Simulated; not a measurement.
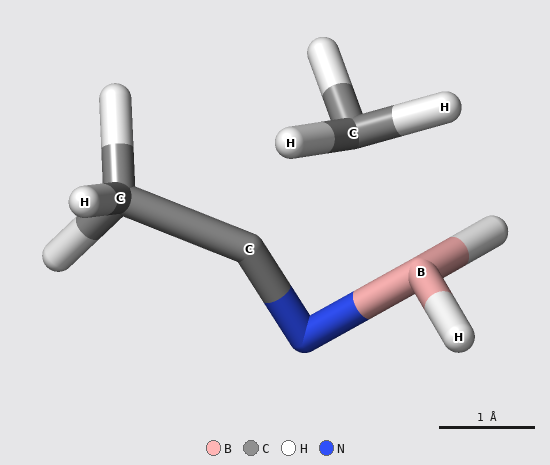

Starting structure of C$_{3}$H$_{8}$BN. A stick model, seen at a tilt.

The reaction that was planned forms B1–N5, C2–C6 and breaks B1–C2 (atoms numbered from 1 in input order).

Method: RKS PBE0-D4/def2-SVP.

Input file:
```yaml
crystal:
  periodic: [false, false, false]
  atoms:
    - {symbol: B, position_ang: [-0.955500, -0.842200, 0.999500]}
    - {symbol: C, position_ang: [-0.331400, 0.842500, 0.741000]}
    - {symbol: H, position_ang: [-2.120800, -0.777200, 0.836500]}
    - {symbol: H, position_ang: [-0.520900, -1.174900, 2.042900]}
    - {symbol: N, position_ang: [-0.290000, -1.667600, -0.155200]}
    - {symbol: C, position_ang: [0.180500, -0.596300, -0.432800]}
    - {symbol: C, position_ang: [1.059900, 0.018200, -1.429300]}
    - {symbol: H, position_ang: [-0.907500, 1.196300, 1.596300]}
    - {symbol: H, position_ang: [-0.671200, 1.441100, -0.101400]}
    - {symbol: H, position_ang: [0.706100, 1.069800, 0.975600]}
    - {symbol: H, position_ang: [1.895300, 0.536800, -0.961500]}
    - {symbol: H, position_ang: [0.511400, 0.730800, -2.044900]}
    - {symbol: H, position_ang: [1.444200, -0.777300, -2.066900]}
basis:
  gaussian: {orbitals: def2-SVP}
hamiltonian: {xc: pbe0, dispersion: d4}
relax: {f_tol: 0.04, max_steps: 150, escape_saddle: false, constraints: [{distance: [0, 4]}, {distance: [1, 5]}, {distance: [0, 1]}]}
```

Command:
```bash
dft run in.yaml --threads 4 --pin off --events-out ev --progress --plain --max-ram 9574MiB
```

What does the optimiser find from here?

The atom that moves furthest after the best rigid fit is H8 (0.11 Å). Largest moves by element: H 0.11 Å, N 0.04 Å, C 0.03 Å, B 0.03 Å. Some distances before and after: B1–H3 1.178 → 1.214 Å, C6–C7 1.464 → 1.480 Å, N5–C6 1.203 → 1.216 Å, C2–H10 1.088 → 1.099 Å. Among the angles between lasting bonds that change: B1–N5–C6 82.4° → 80.0°. After 3 geometry steps the energy has fallen by 2.20 kcal/mol. Largest force component left free by the constraints: 1.2 eV/Å at the start, 0.033 eV/Å at the end. Cost: 7 s on 4 threads of Arm Neoverse V2, with other jobs on the host.

Step by step:

```tsv
step	E − E(0), kcal/mol	largest force component, eV/Å
0	0.00	1.1750
1	-2.02	0.4403
2	-2.18	0.1346
3	-2.20	0.0327
```

The structure at the end:

```xyz
13

B    -0.9395   -0.8465    0.9783
C    -0.3208    0.8404    0.7211
H    -2.1370   -0.7200    0.8272
H    -0.4893   -1.1207    2.0713
N    -0.2915   -1.7118   -0.1569
C     0.1768   -0.6229   -0.4283
C     1.0607    0.0170   -1.4277
H    -0.9401    1.0883    1.5948
H    -0.6828    1.4747   -0.0997
H     0.7108    1.1091    0.9863
H     1.9118    0.5230   -0.9516
H     0.5092    0.7524   -2.0310
H     1.4319   -0.7829   -2.0841
```

The end point in the same view:

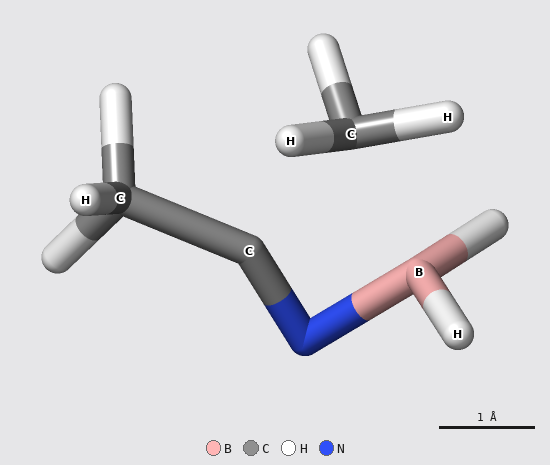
